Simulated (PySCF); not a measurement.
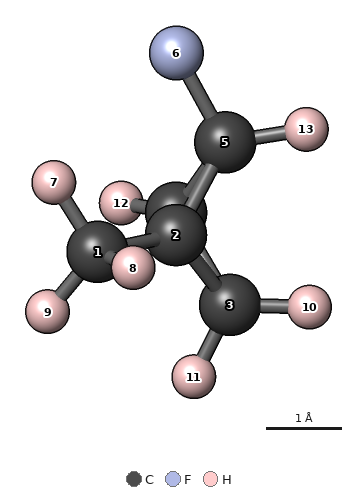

Fig. 1: The structure as given in the input (ball-and-stick view, seen at a tilt; atoms are numbered from 1 in the order of the input). Bond lengths as drawn: C–C 1.47 to 1.52 Å, C–F 1.38 Å and C–H 1.06 to 1.10 Å.

Run report: C₅H₇F, geometry relaxation

C₅H₇F, computed with PBE0-D3(BJ)/def2-SVP geometry optimisation, gas phase (PySCF 2.14.0).

## The program's output
```
step   0  E = -293.97092546  max force = 0.029918
step   1  E = -293.97125310  max force = 0.016686
step   2  E = -293.97394372  max force = 0.007814
step   3  E = -293.97485589  max force = 0.006115
step   4  E = -293.97507378  max force = 0.001905
step   5  E = -293.97513669  max force = 0.001444
step   6  E = -293.97516247  max force = 0.000895
step   7  E = -293.97517731  max force = 0.000646
step   8  E = -293.97518612  max force = 0.000515
step   9  E = -293.97519354  max force = 0.000436
optimisation converged
```

## Trajectory as extended XYZ (Å, eV, eV/Å), 10 frames, from step=0 to step=9
```
13
Properties=species:S:1:pos:R:3:forces:R:3 step=0 energy=-7999.35633
C     1.4268   -0.6811    0.5470   -1.1973   1.3270  -0.2607
C     0.1631   -0.1523   -0.1045    0.4967  -0.4580  -0.0699
C    -1.2047   -0.7496   -0.3342    1.1751   0.6638   1.5384
C    -1.0226    0.5940    0.3301   -0.7572  -0.4525  -0.2004
C    -0.1672    1.1678   -0.7213    0.5365   0.6905   0.3208
F     0.6116    2.2430   -0.3532   -0.2407  -0.6408  -0.0343
H     2.0000    0.1774    0.9266    0.0606  -0.0311   0.0346
H     2.0307   -1.1978   -0.1815    0.4456  -0.5504  -0.3665
H     1.1570   -1.3179    1.3861    0.0592  -0.3932   0.2445
H    -1.5937   -0.8068   -1.3196   -0.5800  -0.0663  -1.3378
H    -1.4692   -1.5863    0.3117   -0.0426  -0.0898   0.1665
H    -1.4209    0.9912    1.2581    0.0620   0.1088   0.1505
H    -0.5052    1.3016   -1.7557   -0.0179  -0.1079  -0.1857
13
Properties=species:S:1:pos:R:3:forces:R:3 step=1 energy=-7999.36525
C     0.6241   -1.4512    0.2924    0.2290   0.1539   0.1221
C     0.0260   -0.1782   -0.1954   -0.7744   0.2758  -0.0987
C    -1.3772    0.2727   -0.4825    0.5849  -0.3461   0.2468
C    -0.5046    1.0543    0.4705   -0.4963  -0.2644  -0.6014
C     0.6994    1.1426   -0.3718    0.0348  -0.8580  -0.0571
F     1.8804    1.1544    0.3009    0.2128   0.6615  -0.0847
H     1.5063   -1.1840    0.8819    0.2064  -0.0232   0.1681
H     0.9895   -2.0973   -0.5214   -0.2374  -0.0144  -0.0838
H    -0.0447   -2.0268    0.9527   -0.1069   0.0682  -0.1854
H    -1.6990    0.6012   -1.4888    0.2522   0.3043   0.2188
H    -2.1276   -0.3577    0.0005   -0.1939   0.0143   0.0948
H    -0.6848    1.3788    1.4907    0.0499  -0.0667   0.1876
H     0.7256    1.6771   -1.3341    0.2390   0.0948   0.0730
13
Properties=species:S:1:pos:R:3:forces:R:3 step=2 energy=-7999.43846
C     0.6170   -1.4661    0.2965    0.2315   0.0599   0.1454
C     0.0293   -0.1919   -0.1904    0.4018   0.1739   0.2127
C    -1.3604    0.2558   -0.4751    0.0993  -0.2416   0.0578
C    -0.5007    1.0360    0.4674   -0.3134   0.1472  -0.1647
C     0.7111    1.1300   -0.3718   -0.1473   0.0357  -0.2327
F     1.8910    1.3134    0.2835   -0.2430  -0.2365   0.0061
H     1.5106   -1.2378    0.8982   -0.0065  -0.0212   0.0068
H     0.9475   -2.1107   -0.5330   -0.1332  -0.0455  -0.0222
H    -0.0834   -2.0236    0.9355   -0.0565  -0.0419  -0.0712
H    -1.6634    0.6132   -1.4722    0.1254   0.2121   0.0554
H    -2.1279   -0.3642    0.0051   -0.0276   0.0609  -0.0077
H    -0.6872    1.3705    1.4875    0.0919  -0.1145   0.0566
H     0.7301    1.6615   -1.3357   -0.0223   0.0114  -0.0422
13
Properties=species:S:1:pos:R:3:forces:R:3 step=3 energy=-7999.46328
C     0.6319   -1.4611    0.3093    0.0675   0.0097   0.0252
C     0.0357   -0.1909   -0.1812    0.3064   0.1541   0.0957
C    -1.3491    0.2527   -0.4772   -0.3145  -0.3082   0.0523
C    -0.5111    1.0320    0.4698   -0.0385   0.2130  -0.0082
C     0.6938    1.1300   -0.3834    0.0357  -0.0181  -0.0036
F     1.8751    1.2941    0.2671   -0.0029  -0.0088   0.0424
H     1.5307   -1.2511    0.9132   -0.0940   0.0133  -0.0714
H     0.9343   -2.1079   -0.5293   -0.0328  -0.0449   0.0072
H    -0.0831   -2.0149    0.9349   -0.0181  -0.0471   0.0024
H    -1.6316    0.6516   -1.4626    0.0524   0.0637  -0.0458
H    -2.1312   -0.3620   -0.0118   -0.0060   0.0617  -0.0652
H    -0.6922    1.3540    1.4962    0.0919  -0.0833  -0.0162
H     0.7103    1.6596   -1.3495   -0.0472  -0.0049  -0.0149
13
Properties=species:S:1:pos:R:3:forces:R:3 step=4 energy=-7999.46921
C     0.6332   -1.4605    0.3119   -0.0397  -0.0072  -0.0266
C     0.0437   -0.1860   -0.1776    0.0683   0.0293   0.0135
C    -1.3496    0.2455   -0.4744   -0.0756  -0.0907  -0.0264
C    -0.5108    1.0353    0.4689   -0.0980   0.0873  -0.0077
C     0.6935    1.1349   -0.3858    0.0188  -0.0384   0.0069
F     1.8728    1.2996    0.2677    0.0154   0.0385   0.0149
H     1.5301   -1.2542    0.9139    0.0041   0.0004  -0.0094
H     0.9254   -2.1132   -0.5262   -0.0005  -0.0061   0.0034
H    -0.0870   -2.0138    0.9338    0.0067   0.0046   0.0123
H    -1.6241    0.6564   -1.4584    0.0375   0.0037  -0.0240
H    -2.1359   -0.3707   -0.0222    0.0096   0.0324   0.0083
H    -0.6821    1.3499    1.4975    0.0652  -0.0449   0.0285
H     0.7043    1.6629   -1.3535   -0.0118  -0.0090   0.0064
13
Properties=species:S:1:pos:R:3:forces:R:3 step=5 energy=-7999.47092
C     0.6325   -1.4609    0.3126   -0.0508  -0.0144  -0.0260
C     0.0469   -0.1845   -0.1763   -0.0134  -0.0261   0.0048
C    -1.3485    0.2420   -0.4763    0.0187   0.0210  -0.0098
C    -0.5122    1.0356    0.4694   -0.0743   0.0282  -0.0546
C     0.6923    1.1363   -0.3863    0.0236   0.0103   0.0354
F     1.8700    1.3106    0.2681    0.0086   0.0169  -0.0028
H     1.5312   -1.2573    0.9114    0.0279  -0.0046   0.0070
H     0.9181   -2.1176   -0.5246    0.0069   0.0068   0.0003
H    -0.0887   -2.0109    0.9368    0.0127   0.0168   0.0145
H    -1.6146    0.6561   -1.4619    0.0108  -0.0142   0.0039
H    -2.1376   -0.3687   -0.0244   -0.0026  -0.0107   0.0040
H    -0.6744    1.3424    1.5017    0.0338  -0.0267   0.0223
H     0.6986    1.6630   -1.3545   -0.0020  -0.0035   0.0011
13
Properties=species:S:1:pos:R:3:forces:R:3 step=6 energy=-7999.47163
C     0.6309   -1.4606    0.3130   -0.0187  -0.0072  -0.0047
C     0.0473   -0.1835   -0.1758   -0.0092  -0.0279  -0.0116
C    -1.3483    0.2409   -0.4777    0.0460   0.0417  -0.0077
C    -0.5141    1.0363    0.4689   -0.0432   0.0073  -0.0293
C     0.6918    1.1378   -0.3854    0.0160   0.0134   0.0286
F     1.8692    1.3162    0.2687   -0.0127   0.0014  -0.0038
H     1.5345   -1.2595    0.9065    0.0122  -0.0026  -0.0015
H     0.9102   -2.1203   -0.5240    0.0019   0.0044  -0.0007
H    -0.0882   -2.0058    0.9437    0.0078   0.0092   0.0123
H    -1.6093    0.6551   -1.4645   -0.0080  -0.0118   0.0049
H    -2.1381   -0.3709   -0.0287   -0.0005  -0.0109   0.0057
H    -0.6693    1.3362    1.5045    0.0083  -0.0151   0.0098
H     0.6968    1.6641   -1.3537    0.0001  -0.0018  -0.0019
13
Properties=species:S:1:pos:R:3:forces:R:3 step=7 energy=-7999.47203
C     0.6297   -1.4600    0.3132    0.0052   0.0004   0.0102
C     0.0469   -0.1831   -0.1765    0.0015  -0.0128  -0.0227
C    -1.3481    0.2413   -0.4801    0.0332   0.0198   0.0024
C    -0.5163    1.0366    0.4679   -0.0052  -0.0003  -0.0069
C     0.6918    1.1386   -0.3839    0.0034   0.0083   0.0164
F     1.8681    1.3177    0.2715   -0.0132  -0.0028   0.0013
H     1.5388   -1.2594    0.8989    0.0027   0.0012  -0.0052
H     0.9024   -2.1233   -0.5231   -0.0065  -0.0014  -0.0008
H    -0.0851   -2.0000    0.9530    0.0020   0.0020   0.0045
H    -1.6075    0.6544   -1.4675   -0.0135  -0.0037   0.0035
H    -2.1376   -0.3717   -0.0318   -0.0015  -0.0066  -0.0014
H    -0.6670    1.3296    1.5062   -0.0096  -0.0045   0.0004
H     0.6974    1.6651   -1.3521    0.0014   0.0003  -0.0017
13
Properties=species:S:1:pos:R:3:forces:R:3 step=8 energy=-7999.47227
C     0.6291   -1.4592    0.3132    0.0157   0.0046   0.0144
C     0.0467   -0.1828   -0.1781    0.0113   0.0020  -0.0265
C    -1.3479    0.2418   -0.4820    0.0105  -0.0052   0.0023
C    -0.5178    1.0367    0.4667    0.0155  -0.0026   0.0135
C     0.6923    1.1392   -0.3824   -0.0097   0.0001   0.0038
F     1.8673    1.3169    0.2749   -0.0067  -0.0001   0.0067
H     1.5434   -1.2581    0.8910   -0.0030   0.0021  -0.0067
H     0.8945   -2.1266   -0.5221   -0.0093  -0.0050   0.0000
H    -0.0815   -1.9941    0.9617   -0.0012  -0.0020   0.0002
H    -1.6083    0.6542   -1.4693   -0.0091   0.0020   0.0002
H    -2.1364   -0.3731   -0.0343   -0.0013   0.0001  -0.0034
H    -0.6674    1.3246    1.5066   -0.0147   0.0022  -0.0045
H     0.6997    1.6666   -1.3502    0.0020   0.0018   0.0001
13
Properties=species:S:1:pos:R:3:forces:R:3 step=9 energy=-7999.47247
C     0.6291   -1.4584    0.3131    0.0134   0.0051   0.0093
C     0.0469   -0.1826   -0.1802    0.0151   0.0102  -0.0203
C    -1.3474    0.2419   -0.4840   -0.0107  -0.0205  -0.0006
C    -0.5188    1.0365    0.4656    0.0224  -0.0069   0.0208
C     0.6929    1.1399   -0.3810   -0.0174  -0.0033  -0.0035
F     1.8664    1.3155    0.2789    0.0012   0.0040   0.0096
H     1.5487   -1.2565    0.8821   -0.0035   0.0016  -0.0051
H     0.8854   -2.1312   -0.5207   -0.0074  -0.0053   0.0005
H    -0.0776   -1.9875    0.9708   -0.0019  -0.0024  -0.0012
H    -1.6100    0.6544   -1.4708   -0.0005   0.0046  -0.0018
H    -2.1351   -0.3746   -0.0368   -0.0008   0.0038  -0.0034
H    -0.6696    1.3200    1.5066   -0.0120   0.0067  -0.0060
H     0.7026    1.6687   -1.3480    0.0020   0.0025   0.0017
```

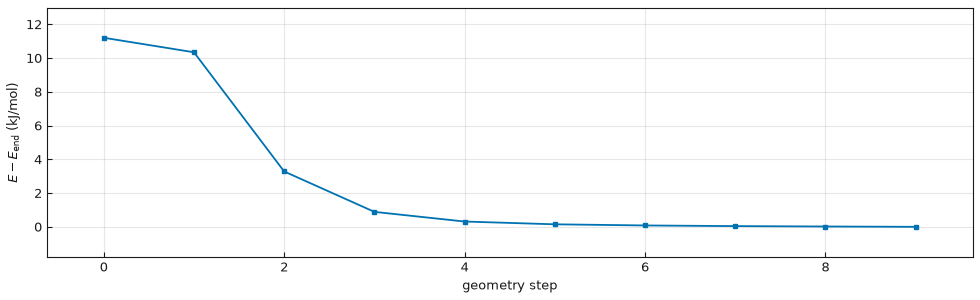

Fig. 2: Progress of the relaxation, step by step (steps are counted from 0).

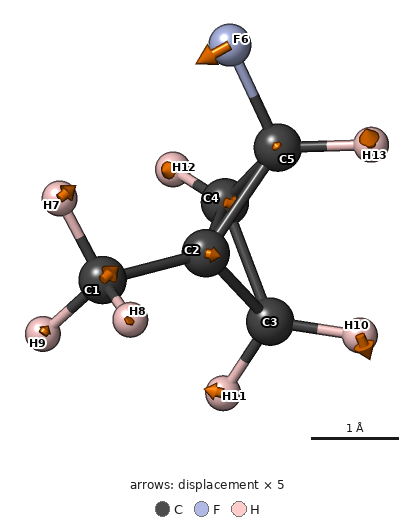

Fig. 3: The starting structure with the displacements as orange arrows, magnified 5 times (ball-and-stick view, seen at a tilt). The two geometries are laid on each other by the best rigid fit. F6 moves most after the best rigid fit: 0.093 Å. Largest moves by element: F 0.093 Å, H 0.069 Å, C 0.059 Å. Among the contacts that change: C3–H10 1.061 → 1.101 Å, C1–C2 1.517 → 1.487 Å, C2–C4 1.467 → 1.491 Å, C1–H8 1.078 → 1.102 Å. Among the angles that change: C2–C4–H12 137.4° → 132.8°, H8–C1–H9 112.3° → 107.9°, C5–C4–H12 133.0° → 129.9°. Over 9 geometry steps the energy falls by 11.2 kJ/mol. Largest force component: 1.5 eV/Å at the start, 0.022 eV/Å at the end. (Atoms are counted from 1 in the order of the input.)

This output came from the following input.

## Input file
```
{"job": {"xc": "PBE0", "basis": "def2-SVP", "d3": "d3bj", "grid": 1, "shake": 0.01, "kind": "geom"}, "charge": 0, "multiplicity": 1}
C      1.426850    -0.681100     0.547030
C      0.163050    -0.152330    -0.104540
C     -1.204730    -0.749600    -0.334200
C     -1.022610     0.594020     0.330140
C     -0.167220     1.167840    -0.721260
F      0.611630     2.243000    -0.353170
H      1.999980     0.177370     0.926570
H      2.030740    -1.197760    -0.181460
H      1.157040    -1.317950     1.386130
H     -1.593720    -0.806840    -1.319640
H     -1.469180    -1.586300     0.311730
H     -1.420860     0.991170     1.258100
H     -0.505160     1.301590    -1.755750
```

The first line tells a small driver script what to run in PySCF; the rest is the geometry in Å.

Launch command:
```bash
OMP_NUM_THREADS=1 python <driver script> task.json out
```

## Summary

```json
{"quantity": "outcome", "value": "converged"}
{"quantity": "total energy", "value": "−293.975194 hartree"}
{"quantity": "dipole moment", "value": "1.46 D"}
{"quantity": "point group", "value": "C1"}
{"quantity": "hardware", "value": "1 CPU thread, shared host"}
{"quantity": "wall time", "value": "45 s"}
{"quantity": "peak memory", "value": "0.51 GiB"}
```

Hardware used: one thread of Arm Neoverse V2. The machine was shared with other jobs.
